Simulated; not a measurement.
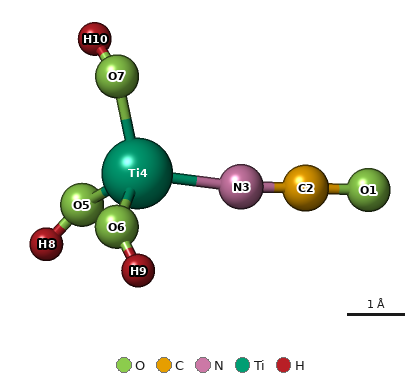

**Figure 1.** The structure (ball-and-stick view, seen at a tilt; atoms are numbered from 1 in the order of the input). Sticks mark near contacts. Bond lengths as drawn: C–N 1.20 Å, C–O 1.17 Å, H–O 0.96 Å, N–Ti 1.91 Å and O–Ti 1.78 to 1.79 Å.

Run report: CH3NO4Ti, single-point calculation

- system: CH3NO4Ti
- method: RKS r2SCAN-rvv10/cc-pVTZ-DK

The geometry comes from this level: PBE0-D4/def2-TZVP.

### The input
```yaml
crystal:
  periodic: [true, true, true]
  atoms:
    - {symbol: O, position_ang: [1.771868, -2.759651, 1.814659]}
    - {symbol: C, position_ang: [1.213756, -1.877999, 1.292043]}
    - {symbol: N, position_ang: [0.632543, -0.971935, 0.764669]}
    - {symbol: Ti, position_ang: [-0.148736, 0.437002, -0.254449]}
    - {symbol: O, position_ang: [-1.265838, -0.285963, -1.443162]}
    - {symbol: O, position_ang: [-1.009740, 1.535050, 0.855976]}
    - {symbol: O, position_ang: [1.112318, 1.369157, -1.116465]}
    - {symbol: H, position_ang: [-2.209844, -0.257033, -1.600077]}
    - {symbol: H, position_ang: [-1.411401, 1.439288, 1.720182]}
    - {symbol: H, position_ang: [1.398076, 1.320882, -2.030377]}
basis:
  gaussian: {orbitals: cc-pVTZ-DK, final_grid: {core_spheres: 8, valence_spheres: 7, degree: 23}}
hamiltonian: {xc: {name: r2SCAN}, dispersion: rvv10}
scf: {lower_state_search: light}
output: {forces: true}
```

Machine: 4 threads of Arm Neoverse V2, 23 GiB of memory available, shared host.

Launched with:
```bash
dft run in.yaml --threads 4 --pin off --events-out ev --progress --plain --max-ram 11315MiB
```

### Log
```
Error: YAML parse error: error: line 2 column 3: crystal: missing field `lattice` (a structure is typed as `lattice` and `atoms`, a molecule's as `atoms` in Å alone, or read from a run's directory, `checkpoint`)
 --> <input>:2:3
  |
1 | crystal:
2 |   periodic: [true, true, true]
  |   ^ crystal: missing field `lattice` (a structure is typed as `lattice` and `atoms`, a molecule's as `atoms` in Å alone, or read from a run's directory, `checkpoint`)
3 |   atoms:
4 |     - {symbol: O, position_ang: [1.771868, -2.759651, 1.814659]}
  |
```

### What the run reported

| quantity | value |
| --- | --- |
| outcome | refused by the program |

### What went wrong

A setting was made wrong on purpose: periodic. The program refused the input: “YAML parse error: error: line 2 column 3: crystal: missing field `lattice` (a structure is typed as `lattice` and `atoms`, a molecule's as `atoms` in Å alone, or read from a run's directory, `checkpoint`) --> <input>:2:3 | 1 | crystal: 2 | periodic: [true, true, true] | ^ crystal: missing field `lattice` (a structure …”

Time and hardware: the run behind this (10 atoms in its input) lasted 0.05 s of wall time on 4 threads of Arm Neoverse V2. The machine was shared with other jobs. The program was a development build.
